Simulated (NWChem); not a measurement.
**One shape, several levels: C2H5BOSi (SMILES OB1C=C1[SiH3])**

Wanted: a comparison of 3 runs (HF/STO-3G, HF/3-21G, B3LYP/6-31G*) of C2H5BOSi. 

Program for the calculation: NWChem 7.3.0.

### 1 Starting point

The species is C2H5BOSi (10 atoms), meant as a singlet with charge 0. As SMILES, `OB1C=C1[SiH3]`. The coordinates come from a PBE0-D4/def2-TZVP relaxation.

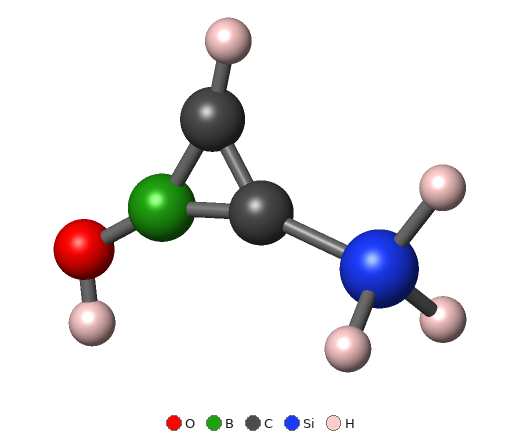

Viewed from a chosen angle; oxygen red, boron green, carbon dark grey, silicon blue, hydrogen pink.

### 2 Energy and gradient at HF/STO-3G (run 1)

Input file geom.xyz:

```xyz
10

O     -1.944400     0.327100    -1.945800
B     -0.793000    -0.011100    -1.326600
C      0.544000    -0.600100    -1.332900
C      0.112000    -0.091000    -0.147200
Si     0.710800     0.114600     1.589100
H     -2.573700     0.758700    -1.363600
H      1.447700    -1.089100    -1.675200
H      2.064300    -0.473200     1.773800
H      0.757800     1.563500     1.916200
H     -0.242400    -0.550500     2.515100
```

Input file run.py:

```python
from ase.io import read
from ase.calculators.nwchem import NWChem

molecule = read('geom.xyz')

calc = NWChem(
    label='geom',
    theory='scf',
    memory='2200 mb',
    basis='STO-3G',
    basispar='spherical bse',
    scf={'nopen': '0', 'rhf': None, 'thresh': '1e-08', 'maxiter': '80', 'print': 'low'},
)
molecule.calc = calc

forces = molecule.get_forces()
e = molecule.get_potential_energy()
print(f"E = {e:.6f} eV")
print("forces (eV/A):")
for s, f in zip(molecule.symbols, forces):
    print(f"{s:2s} {f[0]:10.5f} {f[1]:10.5f} {f[2]:10.5f}")
```

Command:

```
$ export ASE_NWCHEM_COMMAND="nwchem PREFIX.nwi > PREFIX.nwo"
$ python run.py
```

What it wrote:

```text
E = -12558.662903 eV
forces (eV/A):
O     1.18487   -0.84656   -1.22117
B     1.33204   -0.28380    1.12938
C    -1.08825    0.83257    1.30293
C    -0.18712   -0.44408   -1.92848
Si    0.29053    0.28658    1.48841
H    -0.81658    0.65481    1.10336
H    -0.22682    0.03975   -0.21824
H    -1.56138    0.66242   -0.26616
H    -0.02592   -1.63867   -0.35677
H     1.09863    0.73698   -1.03333
```

The calculator wrote geom.nwi:

```
title "geom"

permanent_dir geom

scratch_dir geom

start geom

geometry units angstrom nocenter noautosym noautoz
  O  -1.9443999999999999e+00 3.2710000000000000e-01 -1.9458000000000000e+00
  B  -7.9300000000000004e-01 -1.1100000000000000e-02 -1.3266000000000000e+00
  C  5.4400000000000004e-01 -6.0009999999999997e-01 -1.3329000000000000e+00
  C  1.1200000000000000e-01 -9.0999999999999998e-02 -1.4720000000000000e-01
  Si 7.1079999999999999e-01 1.1459999999999999e-01 1.5891000000000000e+00
  H  -2.5737000000000001e+00 7.5870000000000004e-01 -1.3635999999999999e+00
  H  1.4477000000000000e+00 -1.0891000000000000e+00 -1.6752000000000000e+00
  H  2.0642999999999998e+00 -4.7320000000000001e-01 1.7738000000000000e+00
  H  7.5780000000000003e-01 1.5634999999999999e+00 1.9161999999999999e+00
  H  -2.4240000000000000e-01 -5.5049999999999999e-01 2.5150999999999999e+00
end

memory 2200 mb

basis spherical bse noprint
   * library STO-3G
end

scf
  nopen 0
  rhf
  thresh 1e-08
  maxiter 80
  print low
end

task scf gradient
```

geom.nwo:

```text
Northwest Computational Chemistry Package (NWChem) 7.3.0
             --------------------------------------------------------

           Job information
           ---------------

    nwchem branch   = 7.3.0
    use scalapack   = T
    input           = geom.nwi
    prefix          = geom.
    data base       = geom/geom.db
    status          = startup
    nproc           =        1

           Memory information
           ------------------

[... 5 lines left out ...]
    hardfail = no
[... 116 lines left out ...]
       Final RHF  results
[... 3 lines left out ...]
      One-electron energy =   -992.898781188781
[... 1 line left out ...]
 Nuclear repulsion energy =    178.140783271084
[... 3 lines left out ...]
                              NWChem Gradients Module
                              -----------------------

                         RHF ENERGY GRADIENTS

    atom               coordinates                        gradient
                 x          y          z           x          y          z
   1 O      -3.674383   0.618129  -3.677029   -0.023042   0.016463   0.023748
   2 B      -1.498553  -0.020976  -2.506910   -0.025904   0.005519  -0.021963
   3 C       1.028011  -1.134025  -2.518816    0.021163  -0.016191  -0.025338
[... 6 lines of this table left out ...]
  10 H      -0.458070  -1.040294   4.752850   -0.021365  -0.014332   0.020095

 Task  times  cpu:        2.1s     wall:        2.1s
 Total times  cpu:        2.2s     wall:        2.2s
```

Wall time 3.3 s (1 thread of Intel Xeon 6975P-C (Granite Rapids), shared host); peak memory 0.096 GiB.

### 3 Energy and forces at HF/3-21G (run 2)

Input file c2h5bosi.nw:

```
start c2h5bosi
memory 2200 mb

geometry units angstroms noautosym nocenter noautoz
  O       -1.944400       0.327100      -1.945800
  B       -0.793000      -0.011100      -1.326600
  C        0.544000      -0.600100      -1.332900
  C        0.112000      -0.091000      -0.147200
  Si       0.710800       0.114600       1.589100
  H       -2.573700       0.758700      -1.363600
  H        1.447700      -1.089100      -1.675200
  H        2.064300      -0.473200       1.773800
  H        0.757800       1.563500       1.916200
  H       -0.242400      -0.550500       2.515100
end

basis spherical bse
  * library 3-21G
end

scf
  thresh 1e-08
  maxiter 80
end

task scf gradient
```

Command:

```
$ nwchem c2h5bosi.nw > c2h5bosi.out
```

What it wrote:

```text
[...]
  functions       =    59
[...]
  wavefunction    = RHF
[...]
         Total SCF energy =   -464.589127867274
      One-electron energy =   -993.049229134537
      Two-electron energy =    350.319317996179
 Nuclear repulsion energy =    178.140783271084
        Time for solution =      2.0s
[...]
                         RHF ENERGY GRADIENTS
    atom               coordinates                        gradient
                 x          y          z           x          y          z
   1 O      -3.674383   0.618129  -3.677029    0.008826  -0.003697   0.000616
   2 B      -1.498553  -0.020976  -2.506910   -0.009243   0.004403   0.001323
   3 C       1.028011  -1.134025  -2.518816   -0.018398   0.008314   0.001070
   4 C       0.211649  -0.171965  -0.278168   -0.000628   0.003097   0.010059
   5 Si      1.343217   0.216563   3.002964   -0.001754  -0.002084  -0.010307
   6 H      -4.863588   1.433735  -2.576830    0.010953  -0.004193   0.002319
   7 H       2.735756  -2.058101  -3.165669    0.011135  -0.005607  -0.002807
   8 H       3.900961  -0.894218   3.351996   -0.000296   0.000130  -0.000004
   9 H       1.432034   2.954587   3.621093   -0.000451  -0.000532  -0.001072
  10 H      -0.458070  -1.040294   4.752850   -0.000144   0.000169  -0.001196
[...]
```

It took 3.3 s on 1 thread of Intel Xeon 6975P-C (Granite Rapids), shared host; peak memory 0.099 GiB.

### 4 Energy and forces at B3LYP/6-31G(d) (Cartesian functions) (run 3)

Input file c2h5bosi.nw:

```
start c2h5bosi
memory stack 880 mb heap 220 mb global 1100 mb

geometry units angstroms noautosym nocenter noautoz
 O     -1.944400     0.327100    -1.945800
 B     -0.793000    -0.011100    -1.326600
 C      0.544000    -0.600100    -1.332900
 C      0.112000    -0.091000    -0.147200
 Si     0.710800     0.114600     1.589100
 H     -2.573700     0.758700    -1.363600
 H      1.447700    -1.089100    -1.675200
 H      2.064300    -0.473200     1.773800
 H      0.757800     1.563500     1.916200
 H     -0.242400    -0.550500     2.515100
end

basis "ao basis" cartesian
 * library 6-31G*
end

dft
 xc b3lyp
 grid xfine
 convergence energy 1e-08
 maxiter 100
 mulliken
 print medium
end

task dft gradient
```

Command:

```
$ nwchem c2h5bosi.nw > c2h5bosi.out
```

What it wrote:

```text
[...]
          Wavefunction type:  closed shell.
          No. of atoms     :    10
          No. of electrons :    44
[...]
          Charge           :     0
          Spin multiplicity:     1
[...]
          AO basis - number of functions:    89
[...]
              XC Information
              --------------
                         B3LYP Method XC Potential
                     Hartree-Fock (Exact) Exchange  0.200
                        Slater Exchange Functional  0.800 local
                    Becke 1988 Exchange Functional  0.720 non-local
              Lee-Yang-Parr Correlation Functional  0.810
                  VWN I RPA Correlation Functional  0.190 local
[...]
 d= 0,ls=0.0,diis     1   -468.7031291929 -6.47D+02  1.10D-02  6.62D-01     3.3
[...]
 d= 0,ls=0.0,diis    11   -468.7733094582 -5.46D-10  1.94D-07  6.21D-10    32.0
         Total DFT energy =     -468.773309458184
      One electron energy =     -997.138723829354
           Coulomb energy =      396.562489217862
    Exchange-Corr. energy =      -46.337858117777
 Nuclear repulsion energy =      178.140783271084
[...]
      Total Density - Mulliken Population Analysis
     ---------------------------------------------
    Atom       Charge   Shell Charges
 -----------   ------   -------------------------------------------------------
    1 O    8     8.52   1.99  0.91  2.96  0.87  1.76  0.04
    2 B    5     4.81   1.99  0.52  1.54  0.24  0.42  0.10
    3 C    6     6.16   1.99  0.71  2.03  0.58  0.83  0.01
    4 C    6     6.14   1.99  0.70  2.03  0.65  0.77  0.00
    5 Si  14    13.72   2.00  1.99  5.96  1.04  1.95  0.25  0.38  0.15
    6 H    1     0.59   0.48  0.11
    7 H    1     0.86   0.52  0.33
    8 H    1     1.07   0.51  0.56
    9 H    1     1.07   0.51  0.55
   10 H    1     1.07   0.51  0.56
[...]
  wavefunction    = closed shell
[...]
```

Run time: 40 s. Hardware: 1 thread of Intel Xeon 6975P-C (Granite Rapids), shared host; peak memory 0.15 GiB.

### 5 The series

| run | level | Cartesian functions | iteration cap | energy (Eh) | largest force (eV/Å) | wall time |
| --- | --- | --- | --- | --- | --- | --- |
| 1 | HF/STO-3G | no | 80 | -461.522353 | 1.988 | 3.3 s |
| 2 | HF/3-21G | no | 80 | -464.589128 | 1.040 | 3.3 s |
| 3 | B3LYP/6-31G* (Cartesian functions) | yes | 100 | -468.773309 | 0.477 | 40 s |

### 6 Results

| quantity | value |
| --- | --- |
| run 3: total energy | -468.77331 Eh |
| run 3: dipole moment | 1.07 D |
| run 3: HOMO energy | -6.86 eV |
| run 3: LUMO energy | -0.53 eV |
| run 3: HOMO–LUMO gap | 6.33 eV |
| run 3: largest force on an atom | 0.477 eV/Å |

What this shows: In run 1 the basis is minimal, so the values are rough. All runs together took 46 s, the longest 40 s.
